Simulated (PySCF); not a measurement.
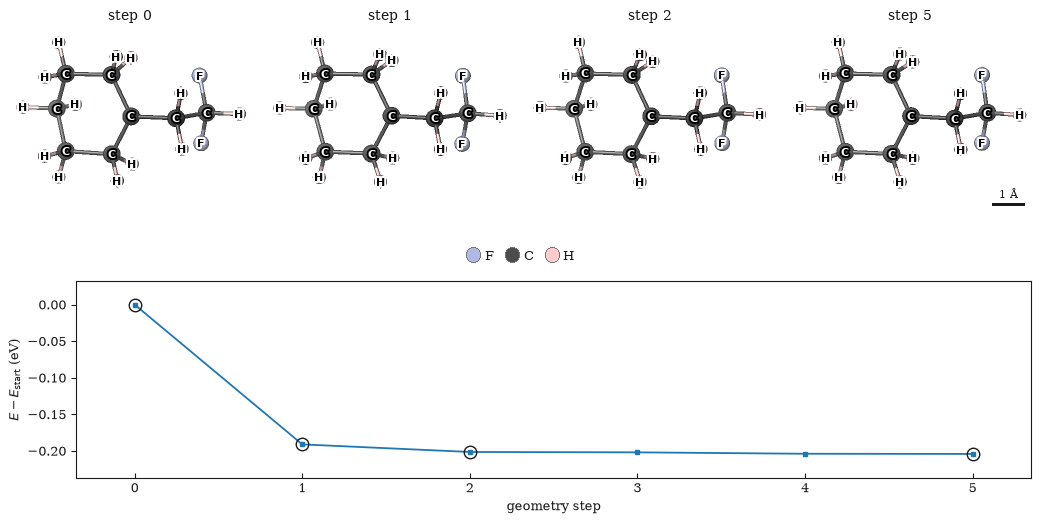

Frames of a relaxation of C₈H₁₃F₂ (charge +1), marked on the history of the run. Style: ball-and-stick. Shown at a tilt.

The start comes from GFN2-xTB. Its atoms were then displaced at random by about 0.01 Å.

These are results of PBE0-D3(BJ)/def2-SVP geometry optimisation, gas phase in PySCF 2.14.0, density-fitted response routines, not measurements. 

What happens along the run?

Answer. The largest moves after the best rigid fit, 0.19 Å, are those of H atoms. By element the largest moves are H 0.19 Å, F 0.11 Å, C 0.10 Å. Among the contacts that change: C–C 1.517 → 1.478 Å, C–H 1.065 → 1.100 Å, C–H 1.096 → 1.124 Å, C–H 1.121 → 1.099 Å. Among the angles between lasting bonds that change: C–C–H 104.4° → 97.9°, C–C–H 105.0° → 99.2°, C–C–H 111.6° → 114.7°. Over 5 geometry steps the energy falls by 0.204 eV. The run took 6 min on 1 thread of Intel(R) Xeon(R) Processor @ 2.50GHz, on a shared host. From step 0 to 1: an H atom moves most (0.21 Å), energy −0.191 eV. From step 1 to 2: an H atom moves most (0.05 Å), energy −0.010 eV. From step 2 to 5: an H atom moves most (0.02 Å), energy −0.003 eV.
